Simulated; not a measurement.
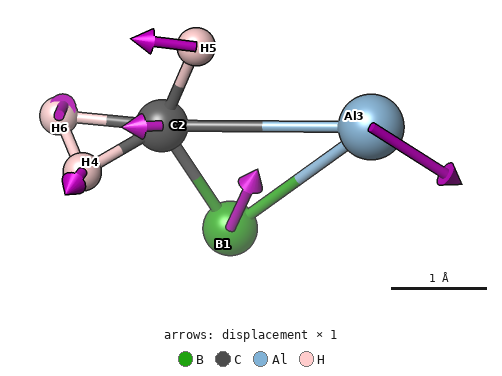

This is a relaxation of CH3AlB (multiplicity 2). The starting structure is drawn; purple arrows show the displacements, at their true length. The two geometries are superimposed by the best rigid fit.

A ball-and-stick model, seen at a tilt.

Method: UKS PBE-D4/def2-SVP. Set-up: force threshold 0.03 eV/Å; at most 250 steps.

Which element moves most?

Aluminium: up to 1.27 Å, against 0.88 Å for boron.

What happened in the run?

Al3 moves most after the best rigid fit: 1.27 Å. By element the largest moves are Al 1.27 Å, B 0.88 Å, H 0.72 Å, C 0.47 Å. Near-neighbour distances that change, for instance: Al3–H5 2.048 → 3.965 Å, C2–Al3 2.230 → 3.679 Å, H4–H6 0.831 → 1.818 Å, B1–Al3 2.071 → 2.166 Å. Among the angles between lasting bonds that change: C2–B1–Al3 76.4° → 166.2°, H4–C2–H6 45.4° → 109.6°, B1–C2–H5 130.6° → 104.6°. After 11 geometry steps the energy has fallen by 351.8 kJ/mol. Largest force component: 5.4 eV/Å at the start, 0.019 eV/Å at the end.

Timing: the run behind this (6 atoms in its input) took 29 s (wall time) on 2 threads of Arm Neoverse V2. Command: `dft run in.yaml --threads 2 --pin off --events-out ev --progress --plain --max-ram 4352MiB`. The host was shared, so the time is rough. The program was a development build.
